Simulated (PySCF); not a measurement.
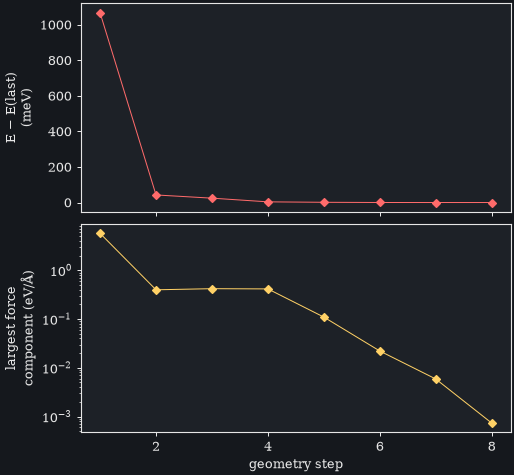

History of a geometry optimisation. The start has point group Cs, which is kept. A held symmetry can leave a saddle point.

System: TcNBr molecule, multiplicity 2.
Method: PySCF 2.14.0, UKS-based B3LYP, Tc def2-SVP with ECP28, N def2-SVP, Br def2-SVP; non-relativistic Hamiltonian with scalar-relativistic core potentials; density fitting.

Question: How did it end, and what did it gain?

Answer: The optimisation met its thresholds at geometry 8, counting the start as the first. The energy fell by about 1100 meV from the first step to the last. The largest force component goes from about 5.7 eV/Å at the start to 7 × 10⁻⁴ eV/Å at the end.

Question: By which step was nine tenths of the energy gained?

Answer: By step 2 of 8.

The PySCF run behind this (3 atoms in its input) took 10 s of wall time on 4 threads (processor not recorded).
